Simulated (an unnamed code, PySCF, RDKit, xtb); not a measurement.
# C7H8O: ranking a sample of isomers

A sample of isomers of C7H8O is drawn. Aim: find which of them has the lowest free energy at 298.15 K, then its properties. The sample is small against all isomers, and the most stable one of this formula need not be in it.

Plan: many cheap relaxations first (GFN2-xTB), then density-functional screening, relaxation at PBE0-D3(BJ)/def2-SVP, vibrations (at GFN2-xTB) and a final energy. The numbers are computed, not measured.

## Step 1: Drawing up candidates

Isomers were taken from a list of plausible structures; this is a sample, not all of them. That gives 3 candidates.

| label | SMILES | spin |
| --- | --- | --- |
| c169 | O=CC1=CC=CCC1 | singlet |
| c488 | O=C[C@@H]1C=CC=CC1 | singlet |
| c763 | O=CC1=CCCC=C1 | singlet |

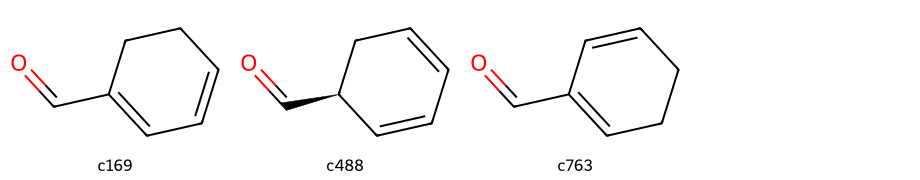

Structural formulas of the candidates.

Candidates are built by distance geometry, with a force field where one applies, in up to four conformers (letters a to d).

## Step 2: Cheap relaxation of all starts

All 7 starts are relaxed the same way. One of them, c169a (taken from a list of positional isomers, embedded by distance geometry and MMFF94), in full:

start.xyz

```xyz
16
c169a
C     -1.212113     1.776338    -1.449808
C     -0.497790     0.602047    -0.900693
C      0.734659     0.401457    -1.294688
C      1.512820    -0.711473    -0.770066
C      1.034526    -1.480987     0.298180
C     -0.270982    -1.245170     0.899794
C     -1.191921    -0.277780     0.082897
O     -2.373672     2.005833    -1.172480
H     -0.623473     2.391498    -2.167915
H      1.275223     1.024198    -1.972198
H      2.504268    -0.910953    -1.196942
H      1.642482    -2.298309     0.662567
H     -0.798546    -2.223106     1.047471
H     -0.113891    -0.789659     1.888479
H     -1.740374     0.343112     0.841848
H     -1.927187    -0.852266    -0.482129
```

Started as:

```console
$ xtb start.xyz --gfn 2 --opt
```

Log, cut to the lines that bear on the results:

```text
* xtb version 6.7.1
[...]
          :  # basis functions                  40          :
[...]
          :  # electrons                        42          :
[...]
          :  Hamiltonian                  GFN2-xTB          :
[...]
          :  net charge                          0          :
          :  unpaired electrons                  0          :
[...]
   *** convergence criteria satisfied after 12 iterations ***
[...]
   *** GEOMETRY OPTIMIZATION CONVERGED AFTER 14 ITERATIONS ***
[...]
   *** convergence criteria satisfied after 3 iterations ***
[...]
         ::                     SUMMARY                     ::
         :::::::::::::::::::::::::::::::::::::::::::::::::::::
         :: total energy             -23.077062601685 Eh    ::
         :: gradient norm              0.000852231525 Eh/a0 ::
         :: HOMO-LUMO gap              2.477245880759 eV    ::
         ::.................................................::
         :: SCC energy               -23.431716487701 Eh    ::
         :: -> isotropic ES            0.024344200905 Eh    ::
         :: -> anisotropic ES          0.002043310948 Eh    ::
         :: -> anisotropic XC          0.011555562048 Eh    ::
         :: -> dispersion             -0.011671693017 Eh    ::
         :: repulsion energy           0.354653886016 Eh    ::
         :: add. restraining           0.000000000000 Eh    ::
         :: total charge               0.000000000000 e     ::
         :::::::::::::::::::::::::::::::::::::::::::::::::::::
[...]
        21        2.0000           -0.3905521             -10.6275 (HOMO)
        22                         -0.2995150              -8.1502 (LUMO)
[...]
          | TOTAL ENERGY              -23.077062601685 Eh   |
          | GRADIENT NORM               0.000852231525 Eh/α |
          | HOMO-LUMO GAP               2.477245880759 eV   |
           -------------------------------------------------
[...]
```

Hardware: 2 threads of Arm Neoverse V1, shared host.

## Step 3: The minima found

7 of the 7 relaxations converged. 7 distinct structures remain:

| label | start | SMILES after | spin | energy (kcal/mol) |
| --- | --- | --- | --- | --- |
| c169a | drawn | O=CC1=CC=CCC1 | singlet | 0.0 |
| c169b | drawn | O=CC1=CC=CCC1 | singlet | 0.7 |
| c763b | drawn | O=CC1=CCCC=C1 | singlet | 2.1 |
| c763a | drawn | O=CC1=CCCC=C1 | singlet | 2.3 |
| c488c | drawn | O=C[C@@H]1C=CC=CC1 | singlet | 6.5 |
| c488a | drawn | O=C[C@@H]1C=CC=CC1 | singlet | 6.6 |
| c488b | drawn | O=C[C@@H]1C=CC=CC1 | singlet | 7.7 |

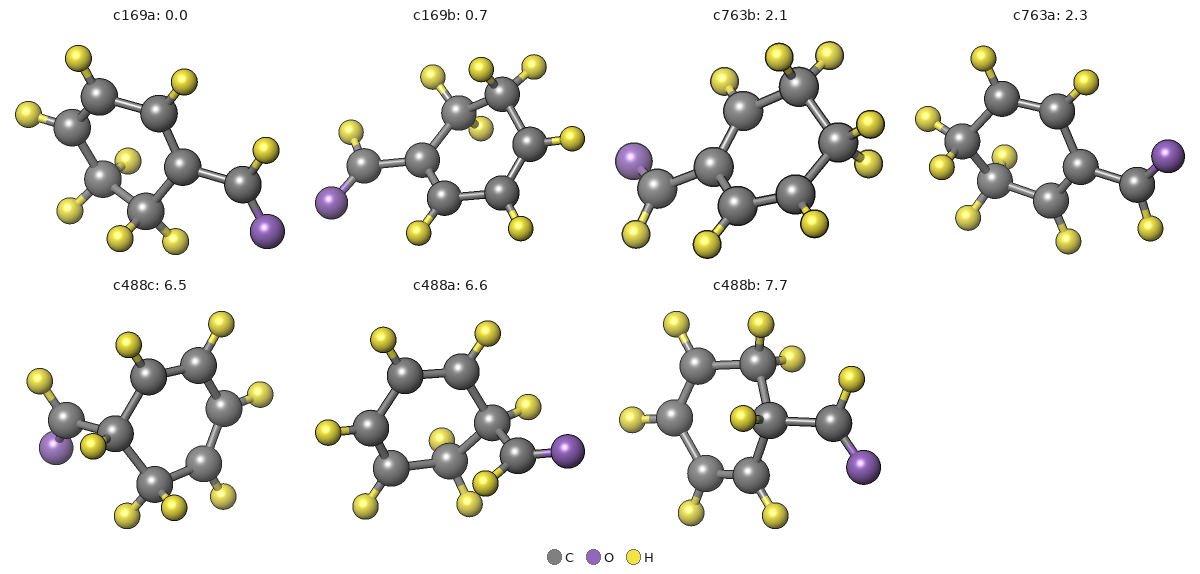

The 7 lowest minima that did not fall apart, with their GFN2-xTB energies in kcal/mol.

## Step 4: Second filter: single points

A choice of the minima (the low ones first, few conformers of a pattern, up to a cap) and the lowest that fell apart get a single point at r2SCAN-D4/def2-SVP on the tight-binding geometry, and one at HF/STO-3G for comparison. Some singlets are also tried as triplets at the same geometry (label ending in t). Within 40 kcal/mol but not screened, among others: c488b. The first, c169a:

input.yaml

```yaml
crystal:
  periodic: [false, false, false]
  atoms:
    - {symbol: C, position_ang: [-1.212011, 1.795531, -1.318137]}
    - {symbol: C, position_ang: [-0.491287, 0.613035, -0.873061]}
    - {symbol: C, position_ang: [0.781767, 0.379698, -1.249925]}
    - {symbol: C, position_ang: [1.480952, -0.795304, -0.795447]}
    - {symbol: C, position_ang: [0.999760, -1.511274, 0.225569]}
    - {symbol: C, position_ang: [-0.255554, -1.102419, 0.932147]}
    - {symbol: C, position_ang: [-1.215450, -0.393479, -0.020730]}
    - {symbol: O, position_ang: [-2.347493, 2.078437, -1.014150]}
    - {symbol: H, position_ang: [-0.620376, 2.457091, -1.983790]}
    - {symbol: H, position_ang: [1.303387, 1.072639, -1.895188]}
    - {symbol: H, position_ang: [2.411462, -1.055455, -1.276661]}
    - {symbol: H, position_ang: [1.536672, -2.364889, 0.611943]}
    - {symbol: H, position_ang: [-0.743047, -1.970531, 1.378472]}
    - {symbol: H, position_ang: [0.023917, -0.429553, 1.752833]}
    - {symbol: H, position_ang: [-2.013548, 0.106044, 0.528197]}
    - {symbol: H, position_ang: [-1.685122, -1.124791, -0.687755]}
basis:
  gaussian: {orbitals: def2-SVP}
output: {orbitals: {seedname: orbitals}}
hamiltonian: {xc: r2scan, dispersion: d4}
scf: {lower_state_search: off}
```

Started as:

```console
$ dft run input.yaml --threads 2 --pin off --max-ram 5220MiB --events-out events.jsonl --progress --plain --runs-dir runs
```

Log, cut to the lines that bear on the results:

```text
Warning: RAYON_NUM_THREADS=2 ignored (pool sized by the plan → 2); use --threads N
Functional definition: r2SCAN
  name "r2SCAN"
[...]
1713 factors; their error is unknown
[...]
mean field -9423.08225792 eV, -346.2918857842 hartree, gradient 9.2e-6 eV, S^2 0.000000; 0 other end points of the search recorded, 0 dependent functions left out
reference -9423.08226865 eV, -346.2918861783 hartree; 29, 29 occupied and 123, 123 virtual orbitals, 1713 factors
Total energy: -9423.19193040 eV, -346.2959161733 hartree
Checks for a lower state left out: stability, starts, cluster_reference, orbital_swaps, neighbouring_geometries, increment
```

Wall time 3.9 s (2 threads of Arm Neoverse V1, shared host); peak memory 0.2 GiB.

Relative energies in kcal/mol, each column from its lowest structure that stays in one piece:

| label | SMILES | spin | GFN2-xTB | HF/STO-3G | r2SCAN-D4/def2-SVP |
| --- | --- | --- | --- | --- | --- |
| c169a | O=CC1=CC=CCC1 | singlet | 0.0 | 0.0 | 0.0 |
| c763a | O=CC1=CCCC=C1 | singlet | 2.3 | 0.1 | 2.6 |
| c169b | O=CC1=CC=CCC1 | singlet | 0.7 | 0.7 | 3.0 |
| c763b | O=CC1=CCCC=C1 | singlet | 2.1 | 0.5 | 5.0 |
| c488c | O=C[C@@H]1C=CC=CC1 | singlet | 6.5 | 5.6 | 9.6 |
| c488a | O=C[C@@H]1C=CC=CC1 | singlet | 6.6 | 7.0 | 11.6 |
| c169at | O=CC1=CC=CCC1 | triplet | – | – | 52.4 |
| c763at | O=CC1=CCCC=C1 | triplet | – | – | 60.0 |

## Step 5: Relaxing the best candidates

3 candidates are relaxed at PBE0-D3(BJ)/def2-SVP (chosen among the lowest in one piece, one conformer a pattern). The first, c169a:

input.yaml, as its differences from that of step 4:

```diff
@@ -20,5 +20,10 @@
 basis:
-  gaussian: {orbitals: def2-SVP}
-output: {orbitals: {seedname: orbitals}}
-hamiltonian: {xc: r2scan, dispersion: d4}
-scf: {lower_state_search: off}
+  gaussian:
+    orbitals: def2-SVP
+hamiltonian:
+  xc: pbe0
+  dispersion: d3bj
+scf:
+  lower_state_search: "off"
+relax:
+  f_tol: 0.006
```

Started as:

```console
$ dft run input.yaml --threads 2 --pin off --max-ram 5220MiB --events-out events.jsonl --progress --plain --runs-dir runs
```

Log:

```text
Warning: RAYON_NUM_THREADS=2 ignored (pool sized by the plan → 2); use --threads N
The last accepted step is kept in runs//last_step.txt (removed where the run ends without a failure and the disk answers)
Functional definition: PBE0
  name "PBE0"
  parameter a = 0.25
  parameter kappa = 0.804
  parameter beta = 0.06672455060314922
  exchange = (1 - a)*pbe_x(kappa = kappa, mu = beta*pi^2/3) + a*exact_x
  correlation = pbe_c(beta = beta)
these checks for a lower state are left out or cut short: stability, starts, cluster_reference, orbital_swaps, neighbouring_geometries, increment
1753 factors; integrals over basis functions are off by at most 2.5e-4 eV
mean field evaluation 1: about -9409.8274 eV, gradient 5.7e1 eV
mean field evaluation 2: about -9406.6844 eV, gradient 7.2e1 eV
mean field evaluation 4: about -9417.5746 eV, gradient 5.0e0 eV
mean field evaluation 8: about -9417.6808 eV, gradient 1.6e-1 eV
mean field evaluation 16: about -9417.6809 eV, gradient 4.8e-5 eV
mean field -9417.68087962 eV, -346.0933887928 hartree, gradient 4.4e-6 eV, S^2 0.000000; 0 other end points of the search recorded, 0 dependent functions left out
the calculation of the forces begins
reference -9417.68090707 eV, -346.0933898014 hartree; 29, 29 occupied and 123, 123 virtual orbitals, 1753 factors
relax step   1: F+E_penalty+E_count = -9418.05157796 eV  Δ(F+E_penalty+E_count) = +0.000e0 eV  max|allowed force component| = 6.200e-1 eV/Å  Δτ_max = 0.0000 Å  (17 SCF iters, accepted)
these checks for a lower state are left out or cut short: stability, starts, cluster_reference, orbital_swaps, neighbouring_geometries, increment
1753 factors; integrals over basis functions are off by at most 2.6e-4 eV
mean field -9417.72001456 eV, -346.0948269750 hartree, gradient 1.0e-6 eV, S^2 0.000000; 0 other end points of the search recorded, 0 dependent functions left out
the calculation of the forces begins
reference -9417.72004213 eV, -346.0948279885 hartree; 29, 29 occupied and 123, 123 virtual orbitals, 1753 factors
relax step   2: F+E_penalty+E_count = -9418.08922320 eV  Δ(F+E_penalty+E_count) = -3.765e-2 eV  max|allowed force component| = 2.197e-1 eV/Å  Δτ_max = 0.0269 Å  (23 SCF iters, accepted)
these checks for a lower state are left out or cut short: stability, starts, cluster_reference, orbital_swaps, neighbouring_geometries, increment
1753 factors; integrals over basis functions are off by at most 2.7e-4 eV
mean field evaluation 32: about -9417.7227 eV, gradient 2.7e-4 eV
mean field -9417.72268023 eV, -346.0949249368 hartree, gradient 1.5e-6 eV, S^2 0.000000; 0 other end points of the search recorded, 0 dependent functions left out
the calculation of the forces begins
reference -9417.72270785 eV, -346.0949259516 hartree; 29, 29 occupied and 123, 123 virtual orbitals, 1753 factors
relax step   3: F+E_penalty+E_count = -9418.09129105 eV  Δ(F+E_penalty+E_count) = -2.068e-3 eV  max|allowed force component| = 1.908e-1 eV/Å  Δτ_max = 0.0180 Å  (23 SCF iters, accepted)
[... from here on, the SCF cycles and remarks between the steps are left out ...]
relax step   4: F+E_penalty+E_count = -9418.09278716 eV  Δ(F+E_penalty+E_count) = -1.496e-3 eV  max|allowed force component| = 1.165e-1 eV/Å  Δτ_max = 0.0205 Å  (22 SCF iters, accepted)
relax step   5: F+E_penalty+E_count = -9418.09371431 eV  Δ(F+E_penalty+E_count) = -9.271e-4 eV  max|allowed force component| = 2.403e-2 eV/Å  Δτ_max = 0.0069 Å  (16 SCF iters, accepted)
relax step   6: F+E_penalty+E_count = -9418.09377686 eV  Δ(F+E_penalty+E_count) = -6.255e-5 eV  max|allowed force component| = 1.020e-2 eV/Å  Δτ_max = 0.0019 Å  (14 SCF iters, accepted)
relax step   7: F+E_penalty+E_count = -9418.09383779 eV  Δ(F+E_penalty+E_count) = -6.093e-5 eV  max|allowed force component| = 7.517e-3 eV/Å  Δτ_max = 0.0047 Å  (15 SCF iters, accepted)
relax step   8: F+E_penalty+E_count = -9418.09386279 eV  Δ(F+E_penalty+E_count) = -2.500e-5 eV  max|allowed force component| = 9.883e-3 eV/Å  Δτ_max = 0.0033 Å  (15 SCF iters, accepted)
relax step   9: F+E_penalty+E_count = -9418.09389327 eV  Δ(F+E_penalty+E_count) = -3.048e-5 eV  max|allowed force component| = 6.343e-3 eV/Å  Δτ_max = 0.0063 Å  (16 SCF iters, accepted)
relax step  10: F+E_penalty+E_count = -9418.09368620 eV  Δ(F+E_penalty+E_count) = +2.071e-4 eV  max|allowed force component| = 7.576e-2 eV/Å  Δτ_max = 0.0016 Å  (14 SCF iters, rejected (line search))
these checks for a lower state are left out or cut short: stability, starts, cluster_reference, orbital_swaps, neighbouring_geometries, increment
1753 factors; integrals over basis functions are off by at most 2.7e-4 eV
mean field -9417.72529591 eV, -346.0950210614 hartree, gradient 1.4e-6 eV, S^2 0.000000; 0 other end points of the search recorded, 0 dependent functions left out
the calculation of the forces begins
reference -9417.72532351 eV, -346.0950220755 hartree; 29, 29 occupied and 123, 123 virtual orbitals, 1753 factors
relax step  11: F+E_penalty+E_count = -9418.09389748 eV  Δ(F+E_penalty+E_count) = -4.205e-6 eV  max|allowed force component| = 1.273e-3 eV/Å  Δτ_max = 0.0008 Å  (14 SCF iters, accepted)
Total energy: -9418.09392507 eV, -346.1085679331 hartree
Atom 0 at    -1.208969     1.806772    -1.338860 Å, force     0.001273     0.000611     0.000984 eV/Å
Atom 1 at    -0.500650     0.617088    -0.859732 Å, force    -0.000006    -0.000583    -0.000706 eV/Å
Atom 2 at     0.775249     0.385866    -1.249400 Å, force    -0.000530     0.000446     0.000096 eV/Å
Atom 3 at     1.491094    -0.794576    -0.797700 Å, force    -0.000172    -0.000627     0.000460 eV/Å
Atom 4 at     1.007218    -1.520385     0.229318 Å, force     0.000381     0.000566    -0.000223 eV/Å
Atom 5 at    -0.257736    -1.118590     0.928719 Å, force     0.000319    -0.000292     0.000047 eV/Å
Atom 6 at    -1.217608    -0.383353    -0.000392 Å, force    -0.000152     0.000403    -0.000371 eV/Å
Atom 7 at    -2.352219     2.081404    -1.056372 Å, force    -0.000421    -0.000240    -0.000088 eV/Å
Atom 8 at    -0.601308     2.470645    -2.007803 Å, force    -0.000755    -0.000182    -0.000493 eV/Å
Atom 9 at     1.275503     1.094614    -1.918105 Å, force     0.000452    -0.000259    -0.000074 eV/Å
Atom 10 at     2.442103    -1.055923    -1.268032 Å, force     0.000135     0.000375    -0.000234 eV/Å
Atom 11 at     1.572690    -2.376888     0.609042 Å, force    -0.000144    -0.000116     0.000357 eV/Å
Atom 12 at    -0.750720    -1.995807     1.374492 Å, force    -0.000134    -0.000175    -0.000099 eV/Å
Atom 13 at     0.021332    -0.468891     1.782932 Å, force    -0.000095    -0.000206     0.000063 eV/Å
Atom 14 at    -2.021122     0.119175     0.556954 Å, force     0.000023     0.000097     0.000129 eV/Å
Atom 15 at    -1.720830    -1.106369    -0.670745 Å, force    -0.000173     0.000183     0.000150 eV/Å
Dipole moment:     0.576566    -0.416804     0.082576 e Å
Checks for a lower state left out: stability, starts, cluster_reference, orbital_swaps, neighbouring_geometries, increment
```

It took 56 s on 2 threads of Arm Neoverse V1, shared host; peak memory 0.41 GiB.

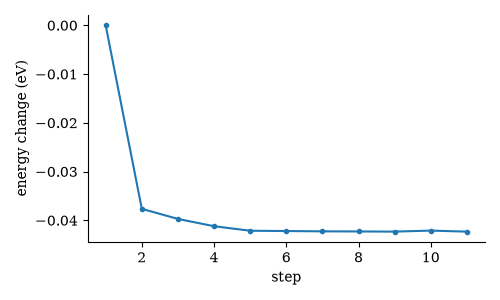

Energy along the run, all evaluated steps.

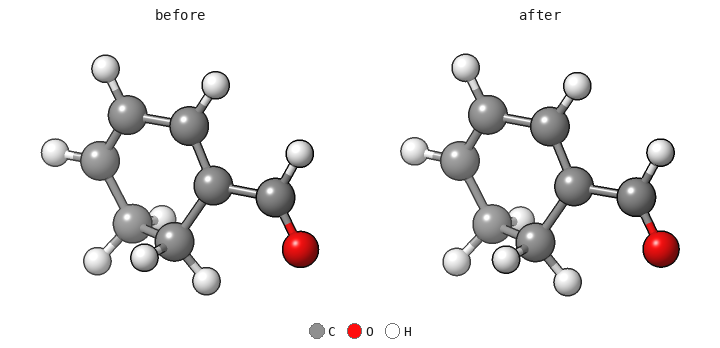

Before and after, at one scale.

After the run. Bond lengths: C1–C2 1.465 Å, C2–C3 1.354 Å, C3–C4 1.453 Å, C4–C5 1.347 Å, C5–C6 1.500 Å, C2–C7 1.501 Å, C6–C7 1.525 Å, C1–O8 1.209 Å, C1–H9 1.121 Å, C3–H10 1.095 Å, C4–H11 1.093 Å, C5–H12 1.094 Å, C6–H13 1.101 Å, C6–H14 1.109 Å, C7–H15 1.099 Å, C7–H16 1.107 Å. Some angles: C1–C2–C3 120.0°, C1–C2–C7 119.8°, C3–C2–C7 120.1°, C2–C1–O8 124.4°, C2–C3–C4 120.9°, C3–C4–C5 119.9°, C4–C5–C6 120.9°, C5–C6–C7 112.1°, C2–C7–C6 111.7°, C2–C1–H9 114.4°.

## Step 6: The relaxed candidates

| label | spin | r2SCAN-D4/def2-SVP (kcal/mol) | PBE0-D3(BJ)/def2-SVP, relaxed (kcal/mol) | time |
| --- | --- | --- | --- | --- |
| c169a | singlet | 0.0 | 0.0 | 56 s |
| c763a | singlet | 2.6 | 2.1 | 41 s |
| c488c | singlet | 9.6 | 8.4 | 62 s |

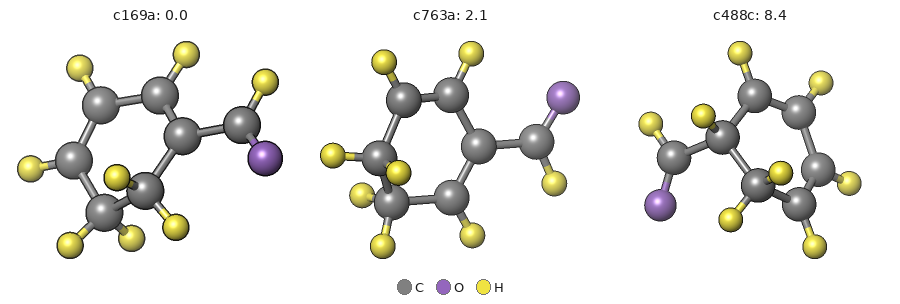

The relaxed structures, with energies at PBE0-D3(BJ)/def2-SVP in kcal/mol.

[end of part 1 of 3]
